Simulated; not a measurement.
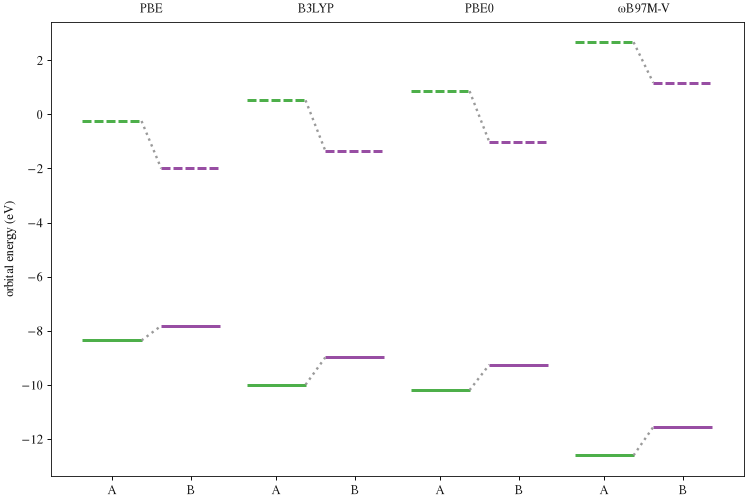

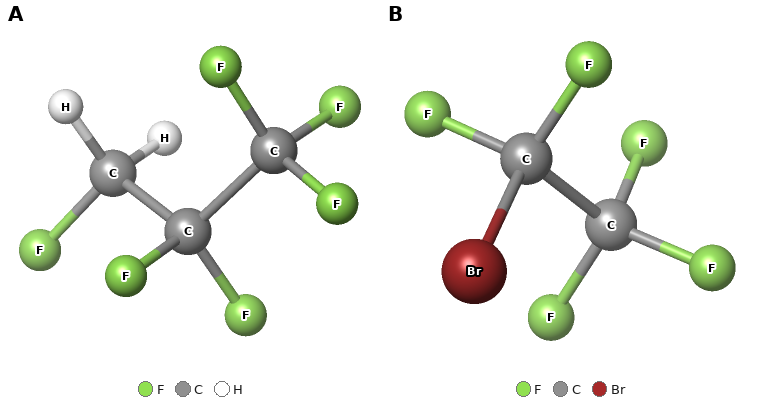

One change: A, C₃H₂F₆ (SMILES FCC(F)(F)C(F)(F)F), becomes B, C₂BrF₅ (SMILES FC(F)(F)C(F)(F)Br). CH₂F (bound through C) on C is replaced by Br. HOMO (solid) and LUMO (dashed) computed in def2-TZVPP at PBE0-D4/def2-TZVP geometries, both minima by their frequencies, gas phase. Empty levels above zero depend strongly on the basis.

Question: What does the change do to HOMO and LUMO?

Answer: PBE: the HOMO rises by 0.54 eV, the LUMO falls by 1.75 eV, and the separation goes from 8.11 to 5.81 eV. B3LYP: the HOMO rises by 1.01 eV, the LUMO falls by 1.86 eV, and the separation goes from 10.51 to 7.65 eV. PBE0: the HOMO rises by 0.94 eV, the LUMO falls by 1.87 eV, and the separation goes from 11.05 to 8.24 eV. ωB97M-V: the HOMO rises by 1.05 eV, the LUMO falls by 1.50 eV, and the separation goes from 15.27 to 12.73 eV.

Question: Do the functionals agree on the effect?

Answer: They agree on the direction for both levels; the HOMO shift lies between 0.54 and 1.05 eV and the LUMO shift between −1.87 and −1.50 eV, while the separations themselves differ by up to 7.2 eV between functionals.

Note: one conformer of each flexible molecule.
